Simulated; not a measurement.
# CH$_{4}$BNSi: what the fields show

```yaml
atoms:
  - { symbol: B, position_ang: [-0.4798, 1.5024, -0.3375] }
  - { symbol: C, position_ang: [-0.0387, 0.4785, -1.2784] }
  - { symbol: Si, position_ang: [0.1369, -0.4399, 0.1577] }
  - { symbol: N, position_ang: [0.4751, -1.6828, 1.0582] }
  - { symbol: H, position_ang: [-0.8667, 2.6267, -0.3136] }
  - { symbol: H, position_ang: [-0.4346, 1.0260, 0.8817] }
  - { symbol: H, position_ang: [0.0798, 0.4334, -2.3467] }
  - { symbol: H, position_ang: [0.4099, -1.7741, 2.0580] }
```

Geometry: PBE0-D4/def2-TZVP.

The calculation used RKS PBE0-D4/def2-TZVPP.

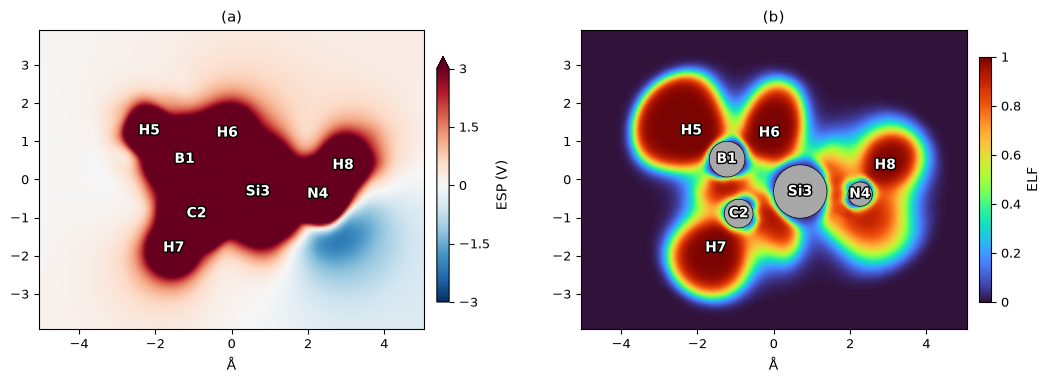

Figure 1. (a) molecular electrostatic potential; (b) electron localisation function on the molecular plane. Grey discs cover the atomic cores in the ELF map.

What do the fields say about this system?

Answer. The section cuts through B, C, Si, N and H sites. C–B (1.46 Å): the ELF peaks at about 0.90 between the atoms (localised, covalent bonding). Si–N (1.57 Å): the ELF peaks at about 0.85 between the atoms; a short, strongly polar bond. C–Si (1.71 Å): the ELF peaks at about 0.85 between the atoms (a covalent bond). Si–B (2.10 Å): the ELF is about 0.40 at the midpoint. N–H (1.01 Å): the ELF climbs to about 1 towards the hydrogen, as it does in any bond to H; a covalent bond by its length. The ELF also peaks beside N4, away from the bonds: lone-pair regions. In this plane, outside the dense part of the molecule, the potential is most negative (−2.1 V) near N4.

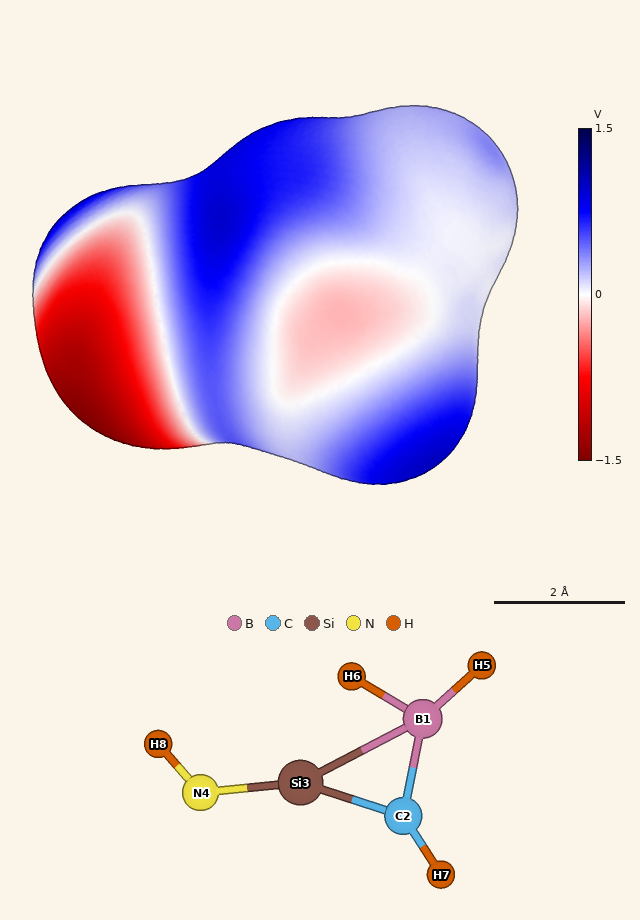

Figure 2. The molecular electrostatic potential painted on the density surface at 0.001 e/bohr³, seen at a tilt; the colour scale runs from red (negative) to blue (positive). The bare structure is drawn below in the same view.

Where is the surface potential most negative and most positive?

Answer. The most negative region (about −1.5 V, or −35 kcal/mol for a unit charge) lies over N4, the most positive (about +1.3 V, or +30 kcal/mol for a unit charge) over H8. N4 is a likely acceptor of a hydrogen bond.

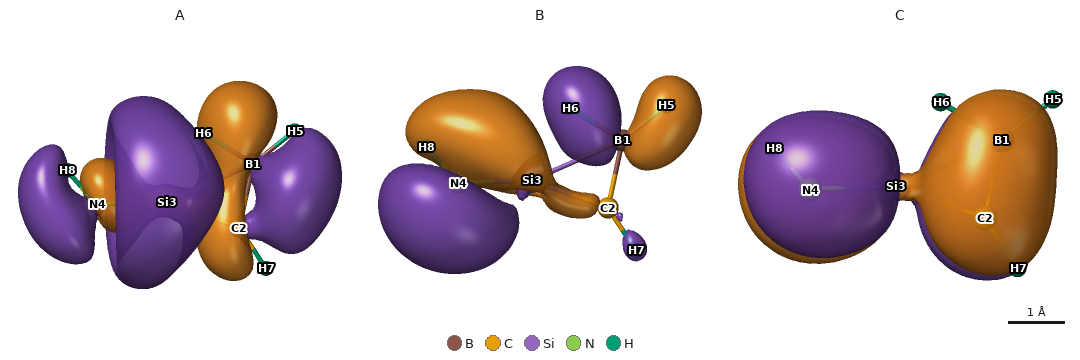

Figure 3. Three frontier orbitals at ±0.06 Å⁻³ᐟ² (orange and purple are the two phases), in no order.

Order the three orbitals by energy and name them.

Answer. B is the HOMO−1 (−8.02 eV). Its weight (Hirshfeld) is mainly on N4 (about 65 %) and Si3 (about 15 %); it is symmetric in the molecular plane (an in-plane orbital: σ, lone-pair or in-plane π type). C is the HOMO (−7.35 eV). It lies mainly on N4 (about 50 %), C2 (about 20 %), Si3 (about 15 %) and B1 (about 10 %); it changes sign across the molecular plane (π type); π-bonding across B1–C2 and Si3–N4; π-antibonding (a node) across B1–Si3 and C2–Si3. A is the LUMO (−1.21 eV). It lies mainly on Si3 (about 45 %), N4 (about 15 %), B1 (about 15 %) and C2 (about 10 %); it is symmetric in the molecular plane (an in-plane orbital: σ, lone-pair or in-plane π type).

What is the HOMO–LUMO gap?

Answer. 6.14 eV between the orbital energies.

Time and hardware: the PBE0-D4/def2-TZVPP run behind this (8 atoms in its input) took 2.2 s of wall time on 2 threads of Intel Xeon 6975P-C. Launch command: `dft run in.yaml --threads 2 --pin off --events-out ev --progress --plain --max-ram 4352MiB`. The host was shared, so the time is rough. The program was a development build.
